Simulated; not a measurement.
# Geometry relaxation, with input and output: Al$_{31}$GeN$_{32}$ (charge +1) (part 1 of 2)

Al$_{31}$GeN$_{32}$ (defect cell, 64 atoms in the cell, total charge +1), computed with DFT, PBEsol, PAW, plane waves.

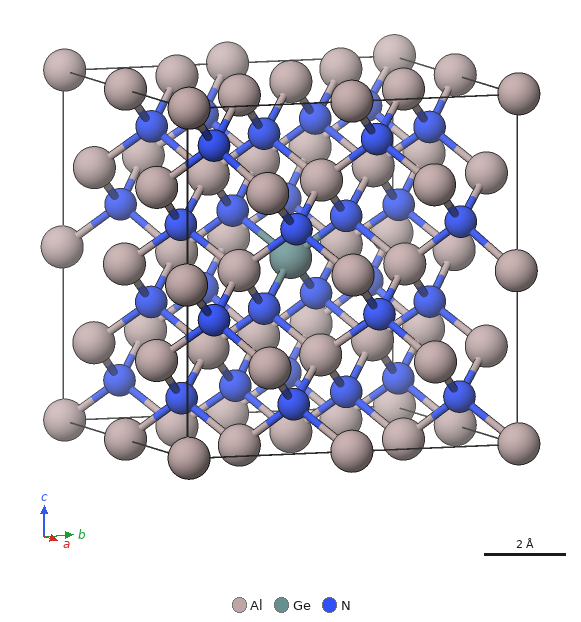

*The structure as given in the input (ball-and-stick view of the cell of the calculation, seen slightly off an axis).*

Near neighbours in the crystal (not all of them lie inside the picture): Al has 4 N at 1.81 to 1.97 Å; Ge has 4 N at 1.87 to 1.93 Å; N has 4 Al at 1.81 to 1.97 Å; N has 3 Al at 1.86 to 1.95 Å and 1 Ge at 1.87 to 1.93 Å.

## Results in brief

| quantity | value |
| --- | --- |
| outcome | converged |
| electrons treated | 266 |
| free energy | −32724.9313 eV |
| Fermi energy | 8.913 eV |
| largest force (length of the vector) at the end | 0.020 eV/Å |
| hardware | 8 threads of Intel Xeon, 18 GiB of memory available, shared host |
| wall time | 13 s (CPU time 80 s) |
| peak memory | 1.2 GiB |

## Notes

The k-point mesh is coarse for a cell of this size, so the results may not be converged.

## The input
```yaml
crystal:
  lattice:
    - [8.755444, 0.000000, 0.000000]
    - [0.000000, 8.755444, 0.000000]
    - [0.000000, 0.000000, 8.755444]
  atoms:
    - { symbol: Al, position: [0.999630, 0.004999, 0.000819] }
    - { symbol: Al, position: [0.999103, 0.997515, 0.495704] }
    - { symbol: Al, position: [0.998716, 0.499056, 0.000477] }
    - { symbol: Al, position: [0.997120, 0.503350, 0.503264] }
    - { symbol: Al, position: [0.499641, 0.000810, 0.000889] }
    - { symbol: Al, position: [0.497083, 0.998541, 0.501179] }
    - { symbol: Al, position: [0.501787, 0.501319, 0.002072] }
    - { symbol: Al, position: [0.252327, 0.250029, 0.001393] }
    - { symbol: Al, position: [0.248543, 0.250659, 0.499075] }
    - { symbol: Al, position: [0.246798, 0.749103, 0.000312] }
    - { symbol: Al, position: [0.248423, 0.749918, 0.499903] }
    - { symbol: Al, position: [0.751133, 0.251108, 0.001203] }
    - { symbol: Al, position: [0.751804, 0.250303, 0.500066] }
    - { symbol: Al, position: [0.753265, 0.748137, 0.998232] }
    - { symbol: Al, position: [0.752443, 0.752309, 0.498326] }
    - { symbol: Al, position: [0.250794, 0.998641, 0.249411] }
    - { symbol: Al, position: [0.249525, 0.000692, 0.749552] }
    - { symbol: Al, position: [0.248886, 0.499189, 0.248320] }
    - { symbol: Al, position: [0.251741, 0.497569, 0.750236] }
    - { symbol: Al, position: [0.749680, 0.000691, 0.253021] }
    - { symbol: Al, position: [0.744213, 0.003141, 0.747036] }
    - { symbol: Al, position: [0.748026, 0.498989, 0.248406] }
    - { symbol: Al, position: [0.751809, 0.500088, 0.748151] }
    - { symbol: Al, position: [0.993396, 0.252511, 0.247496] }
    - { symbol: Al, position: [0.998489, 0.243828, 0.747152] }
    - { symbol: Al, position: [0.000527, 0.751978, 0.245374] }
    - { symbol: Al, position: [0.998667, 0.749691, 0.751389] }
    - { symbol: Al, position: [0.500572, 0.250621, 0.251009] }
    - { symbol: Al, position: [0.500824, 0.251280, 0.747806] }
    - { symbol: Al, position: [0.506784, 0.747120, 0.254874] }
    - { symbol: Al, position: [0.500511, 0.751772, 0.751172] }
    - { symbol: Ge, position: [0.501935, 0.501066, 0.499695] }
    - { symbol: N, position: [0.123267, 0.124489, 0.123186] }
    - { symbol: N, position: [0.127098, 0.126409, 0.626291] }
    - { symbol: N, position: [0.123856, 0.627276, 0.124309] }
    - { symbol: N, position: [0.121119, 0.628158, 0.621122] }
    - { symbol: N, position: [0.623080, 0.124477, 0.126565] }
    - { symbol: N, position: [0.624342, 0.121800, 0.622316] }
    - { symbol: N, position: [0.624480, 0.623115, 0.124211] }
    - { symbol: N, position: [0.624782, 0.622695, 0.626982] }
    - { symbol: N, position: [0.375353, 0.380686, 0.124636] }
    - { symbol: N, position: [0.373278, 0.373412, 0.624976] }
    - { symbol: N, position: [0.376735, 0.874558, 0.125635] }
    - { symbol: N, position: [0.375760, 0.876123, 0.621209] }
    - { symbol: N, position: [0.874359, 0.369580, 0.126490] }
    - { symbol: N, position: [0.878047, 0.376701, 0.626815] }
    - { symbol: N, position: [0.875217, 0.871969, 0.127703] }
    - { symbol: N, position: [0.871864, 0.877166, 0.626917] }
    - { symbol: N, position: [0.378787, 0.124310, 0.374703] }
    - { symbol: N, position: [0.377494, 0.126256, 0.876029] }
    - { symbol: N, position: [0.375942, 0.625228, 0.379092] }
    - { symbol: N, position: [0.374464, 0.623329, 0.877896] }
    - { symbol: N, position: [0.874382, 0.127881, 0.376740] }
    - { symbol: N, position: [0.875344, 0.127470, 0.875584] }
    - { symbol: N, position: [0.879124, 0.627898, 0.373634] }
    - { symbol: N, position: [0.873358, 0.622900, 0.873622] }
    - { symbol: N, position: [0.123791, 0.376015, 0.376187] }
    - { symbol: N, position: [0.127678, 0.374723, 0.872471] }
    - { symbol: N, position: [0.123626, 0.876161, 0.376932] }
    - { symbol: N, position: [0.123999, 0.871801, 0.876815] }
    - { symbol: N, position: [0.622315, 0.374873, 0.372025] }
    - { symbol: N, position: [0.621297, 0.374912, 0.871673] }
    - { symbol: N, position: [0.625014, 0.876196, 0.371881] }
    - { symbol: N, position: [0.627939, 0.874516, 0.870939] }
  symmetry: { detect: false }
kpoints:
  mp_grid: { grid: [1, 1, 1], shift: [0.25, 0.25, 0.25] }
hamiltonian:
  xc: pbesol
total_charge: 1
scf:
  occupations: { method: fermi_dirac, width: 0.01 }
relax:
  f_tol: 0.03
  max_steps: 80
  escape_saddle: false
  adjacent_minimum: "off"
output:
  forces: true
  eigenvalues: true
  populations: true
  charged_corrections: { epsilon: 8.5 }
```

Command:
```bash
dft run in.yaml --threads 8 --pin off --max-ram 17100MiB --runs-dir r --events-out ev --progress --plain
```

## Output
```
Pseudopotentials: kind: paw
Functional definition: PBEsol
  exchange = pbesol_x
  correlation = pbesol_c
Crystal: 64 atoms, lattice volume = 671.173 Å³
Basis set: ecut = 420 eV, 13205 PW (Γ), exchange–correlation on 120×120×120 points (8 copies of the dense FFT grid, shifted against one another)
Bands: 197, of which v1, the nominal top of the filled ones, is band 133 counted from 1 (132 counted from 0)
Symmetry: 1 space group operations
k-points: 1
Non-local potential: Al, projectors of the file, l = 0: 2, l = 1: 2, l = 2: 1
Non-local potential: Ge, projectors of the file, l = 0: 2, l = 1: 2, l = 2: 3, l = 3: 1
Non-local potential: N, projectors of the file, l = 0: 2, l = 1: 2, l = 2: 1
PAW form: soft (Blöchl's): semilocal exchange-correlation on the pseudo side does not see the compensation charge
PAW frozen core: Al, regenerated for the run's functional, and the local potential with it (the file was generated under x = pbe(κ = 0.804, μ = 0.2195149727645171), c = pbe(β = 0.06672455060314922))
PAW frozen core: Ge, regenerated for the run's functional, and the local potential with it (the file was generated under x = pbe(κ = 0.804, μ = 0.2195149727645171), c = pbe(β = 0.06672455060314922))
PAW frozen core: N, regenerated for the run's functional, and the local potential with it (the file was generated under x = pbe(κ = 0.804, μ = 0.2195149727645171), c = pbe(β = 0.06672455060314922))
PAW one-centre angular grid: Al, 110 points (default); XC on 64 Gauss nodes
PAW one-centre angular grid: Ge, 590 points (default); XC on 64 Gauss nodes
PAW one-centre angular grid: N, 110 points (default); XC on 64 Gauss nodes
Initial density: superposition of atomic densities (neutral atoms scaled as one to the charged cell's electrons: chi_scale 0, normalization atom), corrected by the library's trained network
Initial wavefunctions: pseudopotential atomic-orbital guess
Functional: x = pbesol(κ = 0.804, μ = 0.12345679012345678), c = pbesol(β = 0.046)
SCF iter   1: F=—  HF=-32724.092835 eV  |F-HF|=—  |Δ(HF+E_count)|=         —  Δρ=6.22e-3  dr2=3.22e-1  ethr=1.77e-3  ⟨swp⟩=6.0  Hψ=894  notcnv=0  defer=29
preconditioner: auto → Resta (q_TF=auto, 2.338 Å⁻¹)  ε∞=4.1  [insulator: Δε(μ)=3.878 eV  Ē_g=12.961 eV  σ=0.010 eV  W_gap=1.00  n_scr=146 (ndim 8)  ℏωp=22.9 eV  f_vac=0.000  D(μ)=0.00/eV (n_scr^D=0)  ε∞_Penn≈4.1]
SCF iter   2: F=—  HF=-32724.008900 eV  |F-HF|=—  |Δ(HF+E_count)|=   8.39e-2  Δρ=2.20e-3  dr2=5.18e-2  ethr=1.21e-4  ⟨swp⟩=2.0  Hψ=364  notcnv=0  defer=60
SCF iter   3: F=—  HF=-32723.993504 eV  |F-HF|=—  |Δ(HF+E_count)|=   1.54e-2  Δρ=6.57e-4  dr2=4.36e-3  ethr=1.95e-5  ⟨swp⟩=2.0  Hψ=274  notcnv=0  defer=60
SCF iter   4: F=—  HF=-32723.990912 eV  |F-HF|=—  |Δ(HF+E_count)|=   2.59e-3  Δρ=2.03e-4  dr2=4.96e-4  ethr=1.64e-6  ⟨swp⟩=2.0  Hψ=274  notcnv=0  defer=60
SCF iter   5: F=—  HF=-32723.990753 eV  |F-HF|=—  |Δ(HF+E_count)|=   1.59e-4  Δρ=6.84e-5  dr2=4.58e-5  ethr=1.86e-7  ⟨swp⟩=3.0  Hψ=330  notcnv=0  defer=60
SCF iter   6: F=-32723.990738 eV  HF=-32723.990738 eV  |F-HF|=4.08e-7  |Δ(HF+E_count)|=   1.48e-5  Δρ=1.02e-5  dr2=9.09e-7  ethr=8.46e-9  ⟨swp⟩=22.0  Hψ=1334  notcnv=0
SCF 1 converged in 6 iterations: F = -32723.990738 eV  dr2 = 9.09e-7
  greatest PAW one-centre occupation: 0.999 electrons in one spin orbital (limit 2), on the Ge atom at site 31 (counted from 0), in its partial waves of l = 2
relax step   1: F+E_penalty+E_count = -32723.99073796 eV  Δ(F+E_penalty+E_count) = +0.000e0 eV  max|allowed force component| = 1.574e0 eV/Å  Δτ_max = 0.0000 Å  (6 SCF iters, dr2 threshold 2.25e-5 eV, accepted)
Initial density: handed on by an earlier stage of this run
Initial wavefunctions: those handed on with the density
iter 1 solved again at ethr=4.34e-5 eV; its pass at ethr=3.10e-3 eV (dr2=1.16e-1 eV) is discarded
SCF iter   1: F=—  HF=-32724.669522 eV  |F-HF|=—  |Δ(HF+E_count)|=         —  Δρ=3.79e-3  dr2=1.16e-1  ethr=4.34e-5  ⟨swp⟩=1.0  Hψ=585  notcnv=0  defer=60
preconditioner: auto → Resta (q_TF=auto, 2.338 Å⁻¹)  ε∞=4.1  [insulator: Δε(μ)=4.055 eV  Ē_g=13.022 eV  σ=0.010 eV  W_gap=1.00  n_scr=146 (ndim 8)  ℏωp=22.9 eV  f_vac=0.000  D(μ)=0.00/eV (n_scr^D=0)  ε∞_Penn≈4.1]
SCF iter   2: F=—  HF=-32724.638454 eV  |F-HF|=—  |Δ(HF+E_count)|=   3.11e-2  Δρ=1.69e-3  dr2=2.46e-2  ethr=4.34e-5  ⟨swp⟩=3.0  Hψ=260  notcnv=0  defer=60
SCF iter   3: F=—  HF=-32724.629604 eV  |F-HF|=—  |Δ(HF+E_count)|=   8.85e-3  Δρ=7.20e-4  dr2=3.30e-3  ethr=9.25e-6  ⟨swp⟩=2.0  Hψ=236  notcnv=0  defer=60
SCF iter   4: F=—  HF=-32724.628816 eV  |F-HF|=—  |Δ(HF+E_count)|=   7.88e-4  Δρ=1.65e-4  dr2=1.99e-4  ethr=1.24e-6  ⟨swp⟩=2.0  Hψ=256  notcnv=0  defer=60
SCF iter   5: F=-32724.628764 eV  HF=-32724.628783 eV  |F-HF|=1.88e-5  |Δ(HF+E_count)|=   3.29e-5  Δρ=5.69e-5  dr2=2.37e-5  ethr=3.76e-8  ⟨swp⟩=18.0  Hψ=1140  notcnv=0
SCF 2 converged in 5 iterations: F = -32724.628764 eV  dr2 = 2.37e-5
relax step   2: F+E_penalty+E_count = -32724.62876384 eV  Δ(F+E_penalty+E_count) = -6.380e-1 eV  max|allowed force component| = 8.963e-1 eV/Å  Δτ_max = 0.0567 Å  (5 SCF iters, dr2 threshold 1.00e-4 eV, accepted)
SCF iter   1: F=—  HF=-32724.985499 eV  |F-HF|=—  |Δ(HF+E_count)|=         —  Δρ=4.14e-3  dr2=1.44e-1  ethr=3.82e-4  ⟨swp⟩=3.0  Hψ=371  notcnv=0  defer=60
preconditioner: auto → Resta (q_TF=auto, 2.338 Å⁻¹)  ε∞=4.1  [insulator: Δε(μ)=4.099 eV  Ē_g=13.030 eV  σ=0.010 eV  W_gap=1.00  n_scr=146 (ndim 8)  ℏωp=22.9 eV  f_vac=0.000  D(μ)=0.00/eV (n_scr^D=0)  ε∞_Penn≈4.1]
SCF iter   2: F=—  HF=-32724.943054 eV  |F-HF|=—  |Δ(HF+E_count)|=   4.24e-2  Δρ=1.84e-3  dr2=2.94e-2  ethr=5.40e-5  ⟨swp⟩=3.0  Hψ=326  notcnv=0  defer=60
SCF iter   3: F=—  HF=-32724.931453 eV  |F-HF|=—  |Δ(HF+E_count)|=   1.16e-2  Δρ=6.98e-4  dr2=2.98e-3  ethr=1.11e-5  ⟨swp⟩=3.0  Hψ=238  notcnv=0  defer=60
SCF iter   4: F=—  HF=-32724.930742 eV  |F-HF|=—  |Δ(HF+E_count)|=   7.11e-4  Δρ=1.74e-4  dr2=1.71e-4  ethr=1.12e-6  ⟨swp⟩=2.0  Hψ=260  notcnv=0  defer=60
relax step   3: F+E_penalty+E_count = -32724.93070546 eV  Δ(F+E_penalty+E_count) = -3.019e-1 eV  max|allowed force component| = 4.453e-2 eV/Å  Δτ_max = 0.0364 Å  (5 SCF iters, dr2 threshold 5.02e-5 eV, accepted)
preconditioner: auto → Resta (q_TF=auto, 2.338 Å⁻¹)  ε∞=4.1  [insulator: Δε(μ)=4.101 eV  Ē_g=13.023 eV  σ=0.010 eV  W_gap=1.00  n_scr=146 (ndim 8)  ℏωp=22.9 eV  f_vac=0.000  D(μ)=0.00/eV (n_scr^D=0)  ε∞_Penn≈4.1]
SCF iter   3: F=—  HF=-32724.930713 eV  |F-HF|=—  |Δ(HF+E_count)|=   1.60e-7  Δρ=9.06e-6  dr2=8.02e-7  ethr=7.72e-10  ⟨swp⟩=2.0  Hψ=265  notcnv=0
SCF iter   4: F=-32724.930713 eV  HF=-32724.930713 eV  |F-HF|=1.85e-8  |Δ(HF+E_count)|=   9.28e-8  Δρ=1.82e-6  dr2=2.26e-8  ethr=3.76e-11  ⟨swp⟩=4.0  Hψ=737  notcnv=0
SCF 4 converged in 4 iterations: F = -32724.930713 eV  dr2 = 2.26e-8
relax step   4: F+E_penalty+E_count = -32724.93071336 eV  Δ(F+E_penalty+E_count) = -7.896e-6 eV  max|allowed force component| = 4.462e-2 eV/Å  Δτ_max = 0.0000 Å  (4 SCF iters, accepted)
SCF iter   1: F=—  HF=-32724.931492 eV  |F-HF|=—  |Δ(HF+E_count)|=         —  Δρ=3.81e-4  dr2=9.09e-4  ethr=5.30e-6  ⟨swp⟩=3.0  Hψ=371  notcnv=0  defer=60
preconditioner: auto → Resta (q_TF=auto, 2.338 Å⁻¹)  ε∞=4.1  [insulator: Δε(μ)=4.103 eV  Ē_g=13.023 eV  σ=0.010 eV  W_gap=1.00  n_scr=146 (ndim 8)  ℏωp=22.9 eV  f_vac=0.000  D(μ)=0.00/eV (n_scr^D=0)  ε∞_Penn≈4.1]
SCF iter   2: F=—  HF=-32724.931229 eV  |F-HF|=—  |Δ(HF+E_count)|=   2.63e-4  Δρ=1.86e-4  dr2=2.19e-4  ethr=3.42e-7  ⟨swp⟩=1.0  Hψ=227  notcnv=0  defer=60
SCF iter   3: F=—  HF=-32724.931155 eV  |F-HF|=—  |Δ(HF+E_count)|=   7.42e-5  Δρ=6.33e-5  dr2=2.37e-5  ethr=8.23e-8  ⟨swp⟩=2.0  Hψ=258  notcnv=0  defer=60
SCF iter   4: F=—  HF=-32724.929467 eV  |F-HF|=—  |Δ(HF+E_count)|=   1.69e-3  Δρ=1.64e-5  dr2=1.27e-6  ethr=8.93e-9  ⟨swp⟩=2.0  Hψ=265  notcnv=0  defer=60
SCF iter   5: F=—  HF=-32724.929467 eV  |F-HF|=—  |Δ(HF+E_count)|=   5.29e-8  Δρ=4.10e-6  dr2=1.09e-7  ethr=4.78e-10  ⟨swp⟩=2.0  Hψ=258  notcnv=0  defer=60
SCF iter   6: F=-32724.929467 eV  HF=-32724.929467 eV  |F-HF|=2.79e-9  |Δ(HF+E_count)|=   1.69e-8  Δρ=1.28e-6  dr2=9.14e-9  ethr=3.76e-11  ⟨swp⟩=12.0  Hψ=884  notcnv=0
SCF 5 converged in 6 iterations: F = -32724.929467 eV  dr2 = 9.14e-9
relax step   5: F+E_penalty+E_count = -32724.92946650 eV  Δ(F+E_penalty+E_count) = +1.247e-3 eV  max|allowed force component| = 5.264e-2 eV/Å  Δτ_max = 0.0052 Å  (6 SCF iters, rejected (line search))
SCF iter   1: F=—  HF=-32724.933254 eV  |F-HF|=—  |Δ(HF+E_count)|=         —  Δρ=3.64e-4  dr2=8.44e-4  ethr=3.14e-6  ⟨swp⟩=3.0  Hψ=370  notcnv=0  defer=60
preconditioner: auto → Resta (q_TF=auto, 2.338 Å⁻¹)  ε∞=4.1  [insulator: Δε(μ)=4.101 eV  Ē_g=13.024 eV  σ=0.010 eV  W_gap=1.00  n_scr=146 (ndim 8)  ℏωp=22.9 eV  f_vac=0.000  D(μ)=0.00/eV (n_scr^D=0)  ε∞_Penn≈4.1]
SCF iter   2: F=—  HF=-32724.933022 eV  |F-HF|=—  |Δ(HF+E_count)|=   2.32e-4  Δρ=1.72e-4  dr2=1.89e-4  ethr=3.17e-7  ⟨swp⟩=2.0  Hψ=348  notcnv=0  defer=60
SCF iter   3: F=—  HF=-32724.932950 eV  |F-HF|=—  |Δ(HF+E_count)|=   7.18e-5  Δρ=6.19e-5  dr2=2.26e-5  ethr=7.11e-8  ⟨swp⟩=2.0  Hψ=258  notcnv=0  defer=60
SCF iter   4: F=—  HF=-32724.931267 eV  |F-HF|=—  |Δ(HF+E_count)|=   1.68e-3  Δρ=1.57e-5  dr2=1.23e-6  ethr=8.48e-9  ⟨swp⟩=2.0  Hψ=265  notcnv=0  defer=60
SCF iter   5: F=—  HF=-32724.931267 eV  |F-HF|=—  |Δ(HF+E_count)|=   7.02e-8  Δρ=5.02e-6  dr2=1.58e-7  ethr=4.62e-10  ⟨swp⟩=2.0  Hψ=270  notcnv=0  defer=60
SCF iter   6: F=-32724.931267 eV  HF=-32724.931267 eV  |F-HF|=1.38e-9  |Δ(HF+E_count)|=   4.03e-8  Δρ=1.29e-6  dr2=8.35e-9  ethr=3.76e-11  ⟨swp⟩=12.0  Hψ=888  notcnv=0
SCF 6 converged in 6 iterations: F = -32724.931267 eV  dr2 = 8.35e-9
relax step   6: F+E_penalty+E_count = -32724.93126703 eV  Δ(F+E_penalty+E_count) = -5.537e-4 eV  max|allowed force component| = 1.208e-2 eV/Å  Δτ_max = 0.0025 Å  (6 SCF iters, accepted)
```

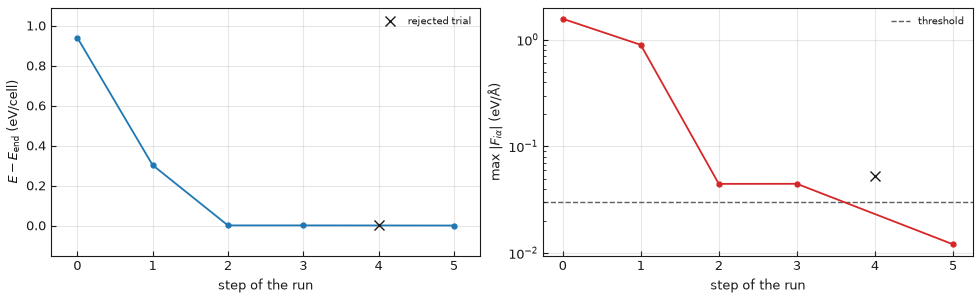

*Progress of the relaxation, step by step (the first geometry is step 0 here and step 1 in the log).*

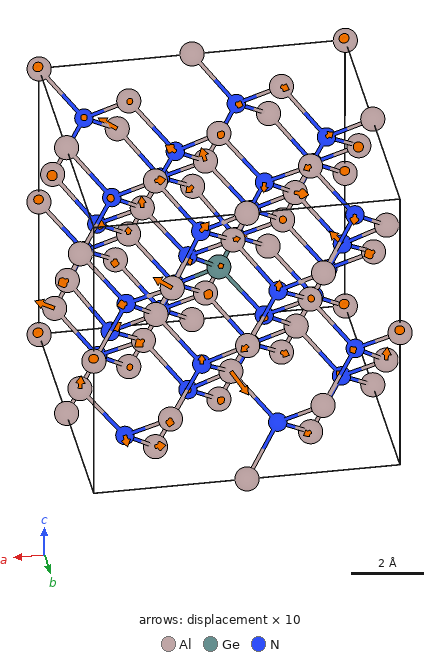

*The starting structure with the displacements as orange arrows, magnified 10 times (ball-and-stick view of the cell of the calculation, seen at an oblique angle).*

The atom that moves furthest is Al30 (0.086 Å). Largest moves by element: Al 0.086 Å, N 0.054 Å, Ge 0.019 Å. The cell stays as it was. Distances before and after: Al24–N45 1.805 → 1.894 Å, Al19–N36 1.973 → 1.885 Å, Al28–N61 1.855 → 1.931 Å, Al30–N43 1.955 → 1.883 Å. Among the angles that change: N47–Al1–N60 106.0° → 109.6°, N46–Al4–N55 112.8° → 109.5°, N46–Al25–N58 106.0° → 109.3°. After 5 geometry steps the energy has fallen by 0.941 eV per cell of the calculation. Largest force component: 1.6 eV/Å at the start, 0.012 eV/Å at the end. The line search rejected the trial step at point 4 (counted from 0) and went back. (Atoms are counted from 1 in the order of the input.)
